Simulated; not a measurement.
# Work function of Rh(100) under I

PBEsol in the unnamed code; the work function is that of the covered face.

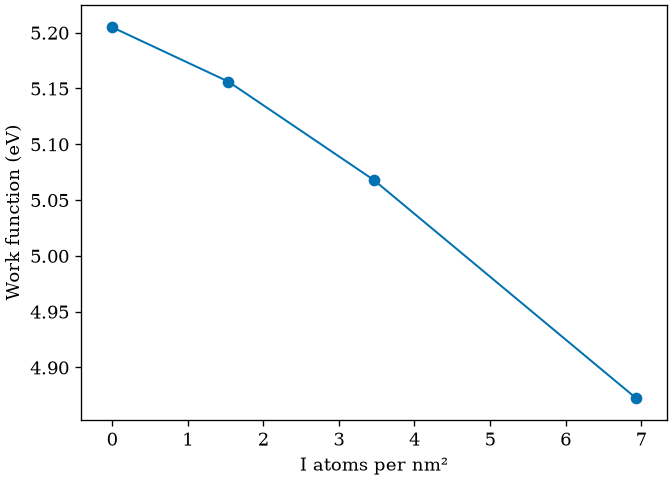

The clean face has 5.20 eV. With I the work function falls to 4.87 eV at 6.9 per nm², the densest layer that was run. I was placed on top of metal atoms in every run. Whether layers this dense form on the real surface, or with other sites, isn't tested.

Values given without a source come from calculations.

Measured cost of this study's runs, whether or not they are used above (unnamed code, PBEsol, cutoff 420 eV), all on 4 threads of Arm Neoverse V1, shared host:

| run | formula | atoms | k-mesh | wall time |
| --- | --- | --- | --- | --- |
| relaxation of atoms | Rh | 4 | 11×11×1 | 14 s |
| relaxation of atoms | Rh36I | 37 | 4×4×1 | 19 min |
| relaxation of atoms and DOS | Rh16I | 17 | 6×6×1 | 4.3 min |
| relaxation of atoms and DOS | Rh8I | 18 | 6×6×1 | 4.6 min |
